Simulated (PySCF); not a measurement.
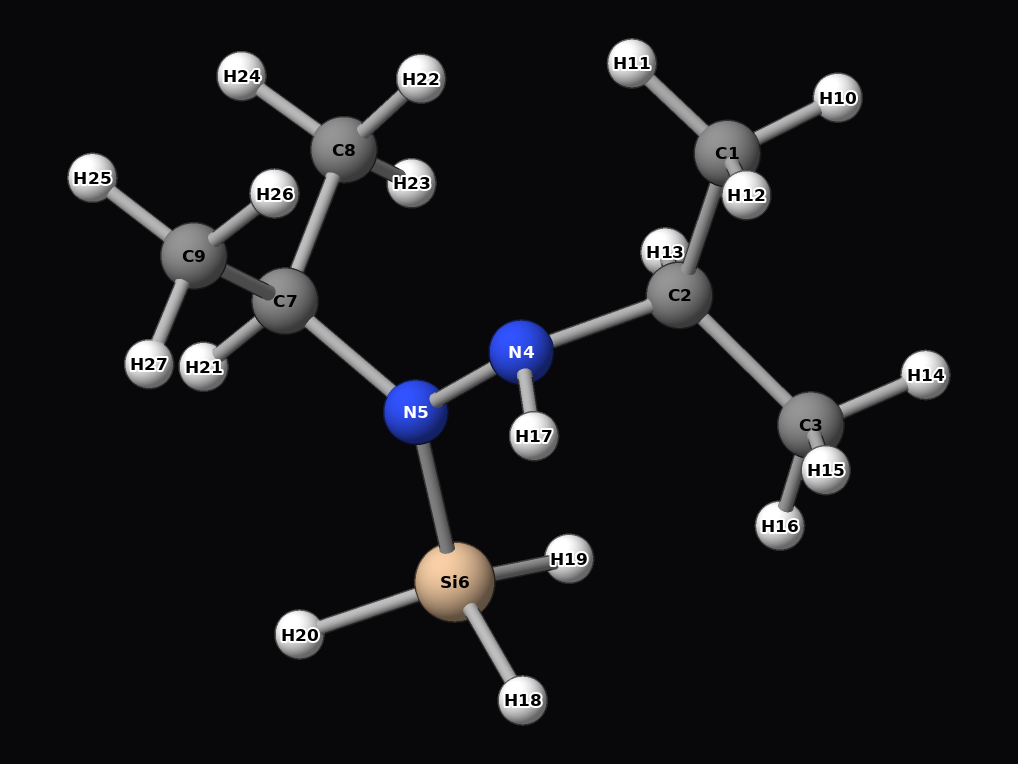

The questions are on Mulliken charges. Computed geometry: GFN2-xTB optimisation. No frequency run is at hand to confirm it as a minimum. Method: PBE0/pcSseg-1, gas phase (PySCF 2.14.0).

List the Mulliken charges.

```json
{"atom": "C1", "value (e)": "−0.19"}
{"atom": "C2", "value (e)": "−0.21"}
{"atom": "C3", "value (e)": "−0.22"}
{"atom": "N4", "value (e)": "−0.27"}
{"atom": "N5", "value (e)": "−0.63"}
{"atom": "Si6", "value (e)": "0.60"}
{"atom": "C7", "value (e)": "−0.08"}
{"atom": "C8", "value (e)": "−0.23"}
{"atom": "C9", "value (e)": "−0.20"}
{"atom": "H10", "value (e)": "0.10"}
{"atom": "H11", "value (e)": "0.12"}
{"atom": "H12", "value (e)": "0.10"}
{"atom": "H13", "value (e)": "0.13"}
{"atom": "H14", "value (e)": "0.11"}
{"atom": "H15", "value (e)": "0.10"}
{"atom": "H16", "value (e)": "0.13"}
{"atom": "H17", "value (e)": "0.18"}
{"atom": "H18", "value (e)": "−0.11"}
{"atom": "H19", "value (e)": "−0.11"}
{"atom": "H20", "value (e)": "−0.10"}
{"atom": "H21", "value (e)": "0.11"}
{"atom": "H22", "value (e)": "0.12"}
{"atom": "H23", "value (e)": "0.11"}
{"atom": "H24", "value (e)": "0.11"}
{"atom": "H25", "value (e)": "0.10"}
{"atom": "H26", "value (e)": "0.12"}
{"atom": "H27", "value (e)": "0.10"}
```

Mulliken values depend strongly on the basis set and can even reverse the polarity of a bond. The geometry is semi-empirical. Around Si such bond lengths and angles can be off by a tenth of an ångström or more and by several degrees, and values that hang on the shape move with them.

Time and hardware: the PBE0/pcSseg-1 NMR shielding run behind this (27 atoms in its input) took 3.6 min of wall time on one thread (processor not recorded).
